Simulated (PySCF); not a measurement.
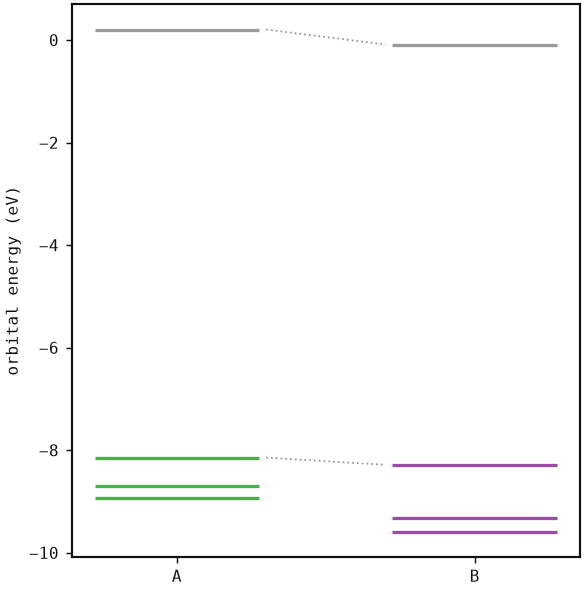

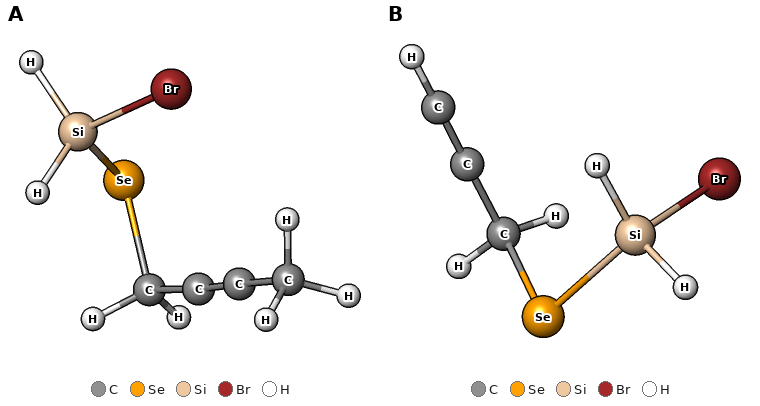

Related molecules: A is C₄H₇BrSeSi, SMILES CC#CC[Se][SiH2]Br; B is C₃H₅BrSeSi, SMILES C#CC[Se][SiH2]Br. Frontier orbital energies, CAM-B3LYP/def2-SVPD, PySCF 2.14.0, at a GFN2-xTB geometry (no frequency check); drawn are at most three filled levels and, in grey, the LUMO with any level within 0.03 eV of it; dotted lines join the HOMOs and the LUMOs.

What does the change do to the frontier levels?

Answer. From A to B the HOMO falls by 0.14 eV and the LUMO falls by 0.29 eV, so the separation goes from 8.35 to 8.20 eV.

Caveats, for all or some of the runs: empty levels above zero depend strongly on the basis; one conformer of a flexible molecule; spin-orbit coupling is left out, and with Se and Br it can shift these levels and split any degenerate set; the tight-binding geometry is rougher than a DFT one and adds to the error.

Time and hardware: of two timed runs behind this (TDDFT CAM-B3LYP/def2-SVPD; inputs of 11 to 14 atoms), the shorter took 94 s of wall time and the longer 2.6 min, on one thread of Arm Neoverse N1. The hosts were shared with other jobs, which can slow a run.
